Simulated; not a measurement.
# BP (NiAs type): the structure under pressure

Aim: for BP (NiAs type), follow the structure under pressure.

Method: DFT LDA, scalar-relativistic, plane waves, PAW.

### 1 The system as given

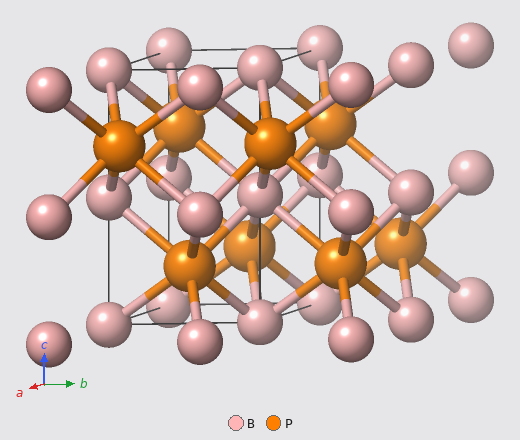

Start, viewed slightly off an axis; boron pink, phosphorus orange. 2×2×1 cells are drawn. Atoms on the faces are drawn again on the opposite ones.

As a file:

```
CELL_PARAMETERS angstrom
2.90000 0.00000 0.00000
-1.45000 2.51147 0.00000
0.00000 0.00000 4.90000
ATOMIC_POSITIONS crystal
B 0.00000 0.00000 0.00000
B 0.00000 0.00000 0.50000
P 0.33333 0.66667 0.25000
P 0.66667 0.33333 0.75000
```

### 2 Cell and atoms relaxed at 60 GPa

input.yaml reads:

```yaml
crystal:
  lattice:
    - [2.9, 0.0, 0.0]
    - [-1.45, 2.511473671, 0.0]
    - [0.0, 0.0, 4.9]
  atoms:
    - { symbol: B, position: [0.0, 0.0, 0.0] }
    - { symbol: B, position: [0.0, 0.0, 0.5] }
    - { symbol: P, position: [0.3333333333, 0.6666666667, 0.25] }
    - { symbol: P, position: [0.6666666667, 0.3333333333, 0.75] }
scf:
  occupations: { method: gaussian, width: 0.1 }
output:
  forces: true
  stress: true
  eigenvalues: true
  write_density: true
  write_potential: true
  elf: true
  volumetric_format: npy
hamiltonian:
  xc: lda
basis:
  ecutwfc: 560
kpoints:
  mp_grid: { grid: [18, 18, 10] }
relax:
  f_tol: 0.003
  max_steps: 60
  cell: { stress_tol: 0.02, p_target: 60 }
```

On the command line:

```
dft run input.yaml --threads 1 --pin off --max-ram 2867MiB --backend cpu --events-out ev --progress --plain --runs-dir out
```

The program printed:

```text
Engine: dft, x86_64-unknown-linux-gnu
Pseudopotentials: kind: paw
Pseudopotential: B, paw, valence charge 3, recommended cutoff 420 eV (normal), B.paw
Pseudopotential: P, paw, valence charge 5, recommended cutoff 420 eV (normal), P.paw
Functional definition: SPW92
  exchange = slater_x
  correlation = pw_c
Crystal: 4 atoms, lattice volume = 35.688 Å³
Basis set: ecut = 560 eV, 1099 PW (Γ)
Bands: 12, of which v1, the nominal top of the filled ones, is band 8 counted from 1 (7 counted from 0)
Symmetry: 24 space group operations
Space group: P63/mmc (ITA 194), of the structure as read, at distance tolerance 3.3e-5 Å
k-points: 222 of 3240
Non-local potential: B, projectors of the file, l = 0: 2, l = 1: 2, l = 2: 1
Non-local potential: P, projectors of the file, l = 0: 2, l = 1: 2, l = 2: 2
PAW form: soft (Blöchl's): semilocal exchange-correlation on the pseudo side does not see the compensation charge
PAW frozen core: B, regenerated for the run's functional, and the local potential with it (the file was generated under x = pbe(κ = 0.804, μ = 0.2195149727645171), c = pbe(β = 0.06672455060314922))
PAW frozen core: P, regenerated for the run's functional, and the local potential with it (the file was generated under x = pbe(κ = 0.804, μ = 0.2195149727645171), c = pbe(β = 0.06672455060314922))
PAW one-centre angular grid: B, 110 points (default); XC on 64 Gauss nodes
PAW one-centre angular grid: P, 110 points (default); XC on 64 Gauss nodes
Initial density: superposition of atomic densities (neutral atoms: chi_scale 0, normalization atom), corrected by the library's trained network
Initial wavefunctions: pseudopotential atomic-orbital guess
Functional: x = slater, c = lda
SCF iter   1: F=—  HF=-1748.406105 eV  |F-HF|=—  |Δ(HF+E_count)|=         —  Δρ=9.97e-3  dr2=2.80e-2  ethr=1.77e-3  ⟨swp⟩=5.1  Hψ=17189  notcnv=0
preconditioner: auto → none  [metal: Δε(μ)=0.017 eV  Ē_g=10.546 eV  σ=0.100 eV  W_gap=0.10  n_scr=2 (ndim 8)  ℏωp=24.9 eV  f_vac=0.000  D(μ)=0.95/eV (n_scr^D=2)  sad-step TF]
SCF iter   2: F=—  HF=-1748.398464 eV  |F-HF|=—  |Δ(HF+E_count)|=   7.64e-3  Δρ=5.93e-3  dr2=1.04e-2  ethr=1.75e-4  ⟨swp⟩=1.0  Hψ=4440  notcnv=0
SCF iter   3: F=—  HF=-1748.394173 eV  |F-HF|=—  |Δ(HF+E_count)|=   4.29e-3  Δρ=4.61e-4  dr2=7.38e-5  ethr=6.52e-5  ⟨swp⟩=2.4  Hψ=4174  notcnv=0
SCF iter   4: F=—  HF=-1748.394146 eV  |F-HF|=—  |Δ(HF+E_count)|=   2.67e-5  Δρ=8.74e-5  dr2=1.79e-6  ethr=4.61e-7  ⟨swp⟩=2.0  Hψ=4191  notcnv=0
SCF iter   5: F=—  HF=-1748.394146 eV  |F-HF|=—  |Δ(HF+E_count)|=   5.05e-7  Δρ=2.10e-5  dr2=1.68e-7  ethr=1.12e-8  ⟨swp⟩=2.2  Hψ=4295  notcnv=0
SCF iter   6: F=-1748.394146 eV  HF=-1748.394146 eV  |F-HF|=9.22e-9  |Δ(HF+E_count)|=   6.25e-8  Δρ=5.24e-6  dr2=1.17e-8  ethr=6.25e-10  ⟨swp⟩=8.9  Hψ=18892  notcnv=0
SCF 1 converged in 6 iterations: F = -1748.394146 eV  dr2 = 1.17e-8
relax step   1: F+E_penalty+E_count = -1748.39414578 eV  Δ(F+E_penalty+E_count) = +0.000e0 eV  max|allowed force component| = 3.238e-16 eV/Å  Δτ_max = 0.0000 Å  P = +22.827 GPa  Ω = 35.688 Å³  (6 SCF iters, dr2 threshold 1.00e-7 eV, accepted)
Crystal: 4 atoms, lattice volume = 32.763 Å³
Basis set: ecut = 560 eV, 1015 PW (Γ)
Initial density: handed on by an earlier stage of this run
Initial wavefunctions: those handed on with the density
iter 1 solved again at ethr=4.43e-4 eV; its pass at ethr=3.10e-3 eV (dr2=7.08e-2 eV) is discarded
SCF iter   1: F=—  HF=-1747.786805 eV  |F-HF|=—  |Δ(HF+E_count)|=         —  Δρ=1.35e-2  dr2=7.06e-2  ethr=4.43e-4  ⟨swp⟩=1.0  Hψ=20237  notcnv=0
preconditioner: auto → none  [metal: Δε(μ)=0.008 eV  Ē_g=11.127 eV  σ=0.100 eV  W_gap=0.04  n_scr=2 (ndim 8)  ℏωp=25.9 eV  f_vac=0.000  D(μ)=0.85/eV (n_scr^D=2)]
SCF iter   2: F=—  HF=-1747.762668 eV  |F-HF|=—  |Δ(HF+E_count)|=   2.41e-2  Δρ=3.68e-3  dr2=4.42e-3  ethr=4.41e-4  ⟨swp⟩=2.9  Hψ=5135  notcnv=0
SCF iter   3: F=—  HF=-1747.760900 eV  |F-HF|=—  |Δ(HF+E_count)|=   1.77e-3  Δρ=5.91e-4  dr2=5.10e-5  ethr=2.76e-5  ⟨swp⟩=2.7  Hψ=4470  notcnv=0
SCF iter   4: F=—  HF=-1747.760875 eV  |F-HF|=—  |Δ(HF+E_count)|=   2.53e-5  Δρ=5.45e-5  dr2=4.03e-7  ethr=3.19e-7  ⟨swp⟩=2.2  Hψ=4366  notcnv=0
iter 5 did not close the SCF: its close was put off for the readings that it lacked (scf_convergence_deferred on its scf_iter line)
SCF iter   5: F=-1747.760874 eV  HF=-1747.760874 eV  |F-HF|=6.28e-10  |Δ(HF+E_count)|=   7.36e-8  Δρ=2.90e-6  dr2=1.61e-9  ethr=2.52e-9  ⟨swp⟩=1.5  Hψ=3213  notcnv=0
SCF iter   6: F=-1747.760874 eV  HF=-1747.760874 eV  |F-HF|=1.59e-11  |Δ(HF+E_count)|=  4.15e-10  Δρ=6.11e-7  dr2=5.20e-11  ethr=1.00e-11  ⟨swp⟩=4.8  Hψ=14514  notcnv=0
the search or the solves at the SCF's close seem to have found levels that the self-consistency loop had missed (the run counts 1). By its estimate they hold under 1e-12 electrons; where the run keeps them, the occupations were computed again with them
SCF 2 converged in 6 iterations: F = -1747.760874 eV  dr2 = 5.20e-11
relax step   2: F+E_penalty+E_count = -1747.76087450 eV  Δ(F+E_penalty+E_count) = +6.333e-1 eV  max|allowed force component| = 2.868e-16 eV/Å  Δτ_max = 0.0000 Å  P = +48.102 GPa  Ω = 32.763 Å³  energy of the carried Pulay correction = +3.325e-4 eV  (6 SCF iters, dr2 threshold 4.00e-7 eV, accepted)
Crystal: 4 atoms, lattice volume = 31.537 Å³
Basis set: ecut = 560 eV, 967 PW (Γ)
iter 1 solved again at ethr=9.42e-5 eV; its pass at ethr=3.10e-3 eV (dr2=1.51e-2 eV) is discarded
SCF iter   1: F=—  HF=-1747.348061 eV  |F-HF|=—  |Δ(HF+E_count)|=         —  Δρ=6.44e-3  dr2=1.51e-2  ethr=9.42e-5  ⟨swp⟩=1.0  Hψ=19317  notcnv=0
preconditioner: auto → none  [metal: Δε(μ)=0.044 eV  Ē_g=11.400 eV  σ=0.100 eV  W_gap=0.24  n_scr=2 (ndim 8)  ℏωp=26.4 eV  f_vac=0.000  D(μ)=0.82/eV (n_scr^D=2)]
SCF iter   2: F=—  HF=-1747.342838 eV  |F-HF|=—  |Δ(HF+E_count)|=   5.22e-3  Δρ=1.77e-3  dr2=9.60e-4  ethr=9.41e-5  ⟨swp⟩=2.5  Hψ=4464  notcnv=0
SCF iter   3: F=—  HF=-1747.342446 eV  |F-HF|=—  |Δ(HF+E_count)|=   3.92e-4  Δρ=2.83e-4  dr2=1.02e-5  ethr=6.00e-6  ⟨swp⟩=2.6  Hψ=4437  notcnv=0
SCF iter   4: F=—  HF=-1747.342441 eV  |F-HF|=—  |Δ(HF+E_count)|=   5.15e-6  Δρ=2.53e-5  dr2=8.01e-8  ethr=6.40e-8  ⟨swp⟩=2.2  Hψ=4357  notcnv=0
iter 5 did not close the SCF: its close was put off for the readings that it lacked (scf_convergence_deferred on its scf_iter line)
SCF iter   5: F=-1747.342441 eV  HF=-1747.342441 eV  |F-HF|=1.06e-10  |Δ(HF+E_count)|=   1.26e-8  Δρ=1.29e-6  dr2=2.63e-10  ethr=5.01e-10  ⟨swp⟩=1.6  Hψ=3318  notcnv=0
SCF iter   6: F=-1747.342441 eV  HF=-1747.342441 eV  |F-HF|=3.64e-12  |Δ(HF+E_count)|=  5.64e-11  Δρ=2.53e-7  dr2=8.35e-12  ethr=1.64e-12  ⟨swp⟩=4.2  Hψ=13273  notcnv=0
SCF 3 converged in 6 iterations: F = -1747.342441 eV  dr2 = 8.35e-12
relax step   3: F+E_penalty+E_count = -1747.34244087 eV  Δ(F+E_penalty+E_count) = +4.184e-1 eV  max|allowed force component| = 6.569e-16 eV/Å  Δτ_max = 0.0000 Å  P = +61.798 GPa  Ω = 31.537 Å³  energy of the carried Pulay correction = +4.803e-4 eV  (6 SCF iters, dr2 threshold 4.00e-7 eV, accepted)
[... 14 lines left out ...]
relax step   4: F+E_penalty+E_count = -1747.40032129 eV  Δ(F+E_penalty+E_count) = -5.788e-2 eV  max|allowed force component| = 2.961e-16 eV/Å  Δτ_max = 0.0000 Å  P = +59.961 GPa  Ω = 31.690 Å³  energy of the carried Pulay correction = +4.616e-4 eV  (6 SCF iters, dr2 threshold 4.00e-7 eV, accepted)
[... 13 lines left out ...]
relax step   5: F+E_penalty+E_count = -1747.39839353 eV  Δ(F+E_penalty+E_count) = +1.928e-3 eV  max|allowed force component| = 3.238e-16 eV/Å  Δτ_max = 0.0000 Å  P = +60.000 GPa  Ω = 31.685 Å³  energy of the carried Pulay correction = +4.622e-4 eV  (6 SCF iters, accepted)
[... 15 lines left out ...]
relax step   6: F+E_penalty+E_count = -1747.39786584 eV  Δ(F+E_penalty+E_count) = +5.277e-4 eV  max|allowed force component| = 2.220e-16 eV/Å  Δτ_max = 0.0000 Å  P = +60.005 GPa  Ω = 31.685 Å³  stress off target by 2.47e-2 GPa  SCF on the basis re-selected at this cell (its energy is not comparable with the rows above)  (8 SCF iters)
[... 14 lines left out ...]
relax step   7: F+E_penalty+E_count = -1747.39792594 eV  Δ(F+E_penalty+E_count) = -6.009e-5 eV  max|allowed force component| = 5.089e-16 eV/Å  Δτ_max = 0.0000 Å  P = +60.000 GPa  Ω = 31.685 Å³  energy of the carried Pulay correction = -4.880e-9 eV  (7 SCF iters, accepted)
iter 1 solved again at ethr=1.48e-7 eV; its pass at ethr=3.10e-3 eV (dr2=2.37e-5 eV) is discarded
SCF iter   1: F=—  HF=-1747.397926 eV  |F-HF|=—  |Δ(HF+E_count)|=         —  Δρ=2.82e-7  dr2=2.10e-11  ethr=1.48e-7  ⟨swp⟩=3.0  Hψ=25404  notcnv=0
eigensolver tolerance schedule: the retry pair's looser diagonalisation over-reported the residual by 1124872.38 of it (diagonalisation noise at an unbounded share of the residual, at the tolerance the schedule requests for it); recorded, not acted on — ethr = c·dr2/N_el stays at c = 1.0e-1
SCF iter   2: F=—  HF=-1747.397926 eV  |F-HF|=—  |Δ(HF+E_count)|=   4.83e-7  Δρ=1.80e-7  dr2=1.00e-11  ethr=1.00e-12  ⟨swp⟩=3.3  Hψ=6101  notcnv=0
iter 3 did not close the SCF: its close was put off for the readings that it lacked (scf_convergence_deferred on its scf_iter line)
SCF iter   3: F=-1747.397926 eV  HF=-1747.397926 eV  |F-HF|=2.05e-12  |Δ(HF+E_count)|=  1.82e-12  Δρ=1.12e-7  dr2=3.32e-12  ethr=1.00e-12  ⟨swp⟩=1.0  Hψ=2664  notcnv=0
iter 4 did not close the SCF: its close was put off for the readings that it lacked (scf_convergence_deferred on its scf_iter line)
SCF iter   4: F=-1747.397926 eV  HF=-1747.397926 eV  |F-HF|=0.00e0  |Δ(HF+E_count)|=  9.09e-13  Δρ=1.52e-8  dr2=2.33e-14  ethr=1.00e-12  ⟨swp⟩=1.0  Hψ=2664  notcnv=0
iter 5 did not close the SCF: its close was put off for the readings that it lacked (scf_convergence_deferred on its scf_iter line)
SCF iter   5: F=-1747.397926 eV  HF=-1747.397926 eV  |F-HF|=4.55e-13  |Δ(HF+E_count)|=  1.14e-12  Δρ=4.78e-9  dr2=6.98e-15  ethr=1.00e-12  ⟨swp⟩=1.0  Hψ=2664  notcnv=0
iter 6 did not close the SCF: its close was put off for the readings that it lacked (scf_convergence_deferred on its scf_iter line)
SCF iter   6: F=-1747.397926 eV  HF=-1747.397926 eV  |F-HF|=6.82e-13  |Δ(HF+E_count)|=  4.55e-13  Δρ=3.43e-9  dr2=3.78e-15  ethr=1.00e-12  ⟨swp⟩=1.0  Hψ=2664  notcnv=0
SCF iter   7: F=-1747.397926 eV  HF=-1747.397926 eV  |F-HF|=2.27e-13  |Δ(HF+E_count)|=  2.27e-13  Δρ=1.56e-9  dr2=7.74e-16  ethr=1.00e-12  ⟨swp⟩=2.0  Hψ=7244  notcnv=0
SCF 8 converged in 7 iterations: F = -1747.397926 eV  dr2 = 7.74e-16
relax step   8: F+E_penalty+E_count = -1747.39792585 eV  Δ(F+E_penalty+E_count) = +8.227e-8 eV  max|allowed force component| = 6.476e-16 eV/Å  Δτ_max = 0.0000 Å  P = +60.000 GPa  Ω = 31.685 Å³  stress off target by 1.50e-3 GPa  SCF on the basis re-selected at this cell (its energy is not comparable with the rows above)  (7 SCF iters)
basis re-selected at this cell: Δ(F+E_penalty+E_count) = +8.227e-8 eV, ΔP = -0.000 GPa vs the last step (what re-selecting the basis moved, of the pressure what is left beyond the Pulay correction that the steps carried, after the strain that the cell walked since its last selection, with what the two solves' SCF thresholds leave and, on support functions, any second-order correction that the steps lacked; it is no measure of the basis error at this ecutwfc). This SCF's stress stands 1.50e-3 GPa from its target on what of the cell is left free (relax.cell.stress_tol is 2.00e-2 GPa) and its largest allowed force component is 6.48e-16 eV/Å (relax.f_tol is 3.00e-3 eV/Å): within both
SCF converged after 7 iterations
Free energy (F): -1747.397926 eV
Harris-Foulkes:  -1747.397926 eV  (|F-HF|=2.27e-13)
Internal energy: -1747.393574 eV  (E = F + TS)
E sigma→0 (E₀):  -1747.395750 eV
Entropy (-TS):   -0.004352 eV (-1.088 meV/atom)
Fermi energy:    15.899311 eV
--- Per-component energies (eV) ---
  E_band       = 127.695423
  E_kinetic    = 268.798105
  E_local      = -18.063060  (includes V_loc(G=0)·N_el)
  E_nonlocal   = 97.258822
  E_hartree    = 8.170605
  E_xc         = -198.218563
  E_vxc        = -213.275893  (∫ρ·V_xc dr)
  E_paw        = -1225.920465  (= ΣΔE_a)
  E_vpaw       = -23.363759  (= ΣTr[D̂ρ^β])
  E_aug_tail   = -0.000003  (compensation charges beyond the density's cutoff)
  E_ewald      = -679.745386
  E_core_change = 0.326372  (= ΣΔE_core)
  E_smearing   = -0.004352  (= −TS)
  E_closure    = 0.000000  (closes the sum)
  Σ components = -1747.397926   (vs F -1747.397926, Δ=0.00e0)
--- Forces (eV/Å), atoms counted from 1 ---
  atom   1  B      0.00000000     0.00000000     0.00000000
  atom   2  B      0.00000000     0.00000000     0.00000000
  atom   3  P     -0.00000000     0.00000000     0.00000000
  atom   4  P     -0.00000000    -0.00000000     0.00000000
  max |Σ_I F_I| component: 4.44e-16 eV/Å
--- Stress (GPa, compression-positive) ---
       59.999500      -0.000000      -0.000000
       -0.000000      59.999500       0.000000
       -0.000000       0.000000      60.001499
  P = ⅓ Tr σ = 60.0002 GPa (600.002 kbar)
--- Band table (eV; the first three rows and the last of 222) ---
  k-point 0: bands = ["-3.8409", "0.9956", "3.0093", "14.7963", "14.7963", "15.5995", "18.0773", "18.0773", "19.1862", "19.1862", "21.9808", "22.9883"]
  k-point 1: bands = ["-3.7833", "0.5357", "3.5747", "14.8496", "14.8496", "15.0502", "17.9563", "17.9563", "19.2007", "19.2007", "22.4190", "22.9194"]
  k-point 2: bands = ["-3.6104", "-0.2728", "4.6988", "13.7689", "15.0086", "15.0086", "17.6063", "17.6063", "19.3012", "19.3012", "22.2878", "22.2878"]
  k-point 221: bands = ["4.2875", "4.2875", "4.9926", "4.9926", "6.0473", "6.0473", "15.6000", "15.6000", "16.0123", "16.0123", "18.4995", "18.4995"]
--- Relaxed structure (6 steps of the walk, 6 accepted, 2 SCFs on fresh bases) ---
  F+E_penalty+E_count = -1747.39792585 eV   max|allowed force component| = 6.476e-16 eV/Å   (the final SCF, on the basis selected at the relaxed cell)
  cell:  # Å, volume = 31.6848 Å³
    - [2.7745692697452853, -1.987980882943543e-36, 0.0]
    - [-1.3872846348726426, 2.4028474721590554, 0.0]
    - [0.0, 0.0, 4.752570569869074]
  atoms:
    - { symbol: B, position: [7.771916994144294e-34, -1.5017528757430507e-34, 4.0942388273538176e-36] }
    - { symbol: B, position: [8.057192629809924e-34, -1.3739441203606635e-34, 0.49999999999999994] }
    - { symbol: P, position: [0.33333333333333337, 0.6666666666666669, 0.24999999999999997] }
    - { symbol: P, position: [0.6666666666666666, 0.3333333333333333, 0.75] }
```

It took 2 min on 1 thread of Intel Xeon at 2.30GHz, shared host; peak memory 0.49 GiB.

The steps of the relaxation:

```csv
step,energy from step 1 (eV/cell),largest force component (eV/Å),pressure (GPa),volume (Å³)
1,0.0000,0.0000,22.83,35.69
2,0.6333,0.0000,48.10,32.76
3,1.0517,0.0000,61.80,31.54
4,0.9938,0.0000,59.96,31.69
5,0.9958,0.0000,60.00,31.68
6,0.9963,0.0000,60.00,31.68
7,0.9962,0.0000,60.00,31.68
8,0.9962,0.0000,60.00,31.68
```

Step 1 is the start. Steps 6, 8 each repeat the geometry before them on a plane-wave basis chosen anew, so the energy can jump there without any move.

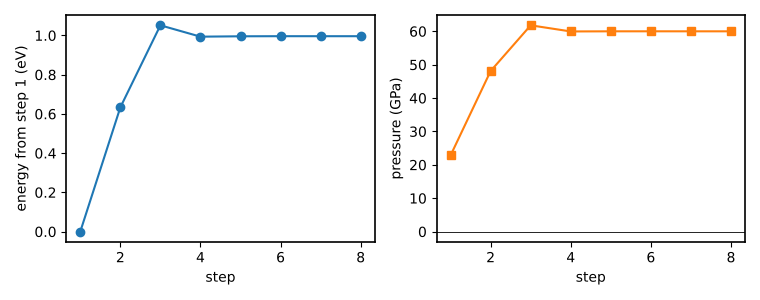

Energy and pressure along the relaxation.

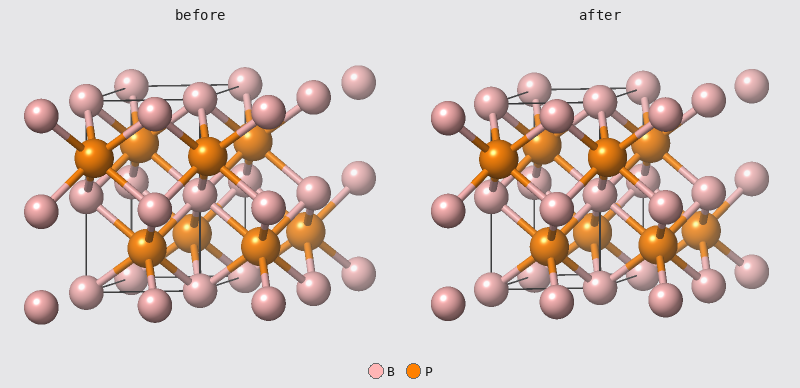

The structure before (left) and after (right) the relaxation, drawn at the same scale.

«Before» is this run's own start.

|  | before | after | change |
| --- | --- | --- | --- |
| a (Å) | 2.900 | 2.775 | -4.3 % |
| b (Å) | 2.900 | 2.775 | -4.3 % |
| c (Å) | 4.900 | 4.753 | -3.0 % |
| volume (Å³/atom) | 8.92 | 7.92 | -11.2 % |
| shortest distance (Å) | 2.075 | 1.994 | -3.9 % |
| space group (0.01 Å) | P6_3/mmc | P6_3/mmc | same |

The run keeps the 24 symmetry operations of the start, so it could not have lowered the symmetry.

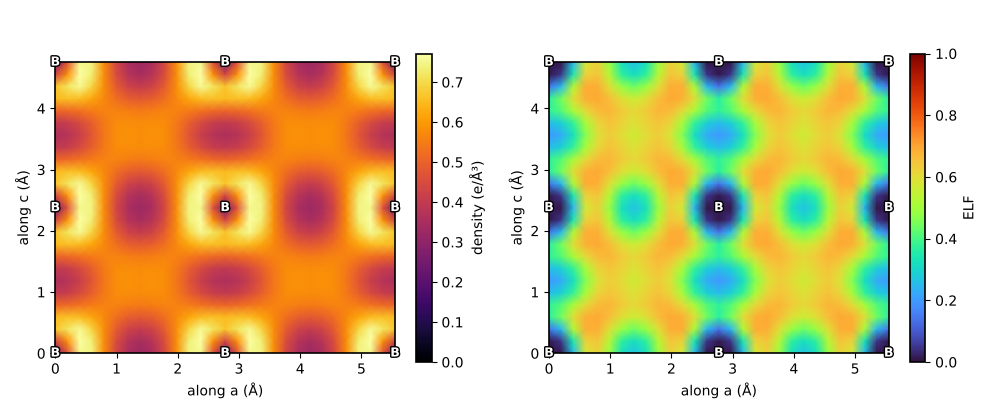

Density (left) and ELF (right) in a lattice plane of the grid's cell (edges 2.77 and 4.75 Å, at 1.000 of the third edge), which holds B. Only atoms in the plane are labelled. Both are smooth fields of the valence electrons: close to the nuclei they are not physical.

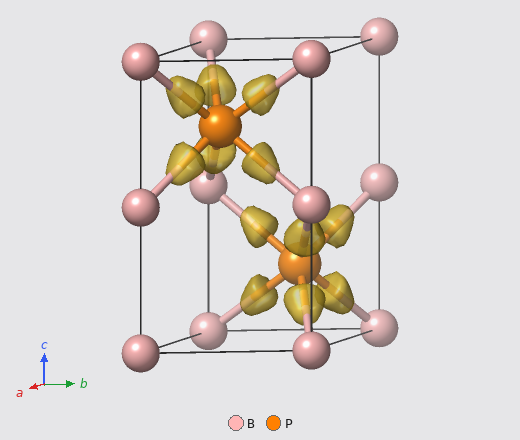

Surface of ELF = 0.78, drawn in one cell.

The highest ELF values outside the cores: 0.84 on the P–B line, 0.8 Å from P.

(Part 1 of 4 ends here.)
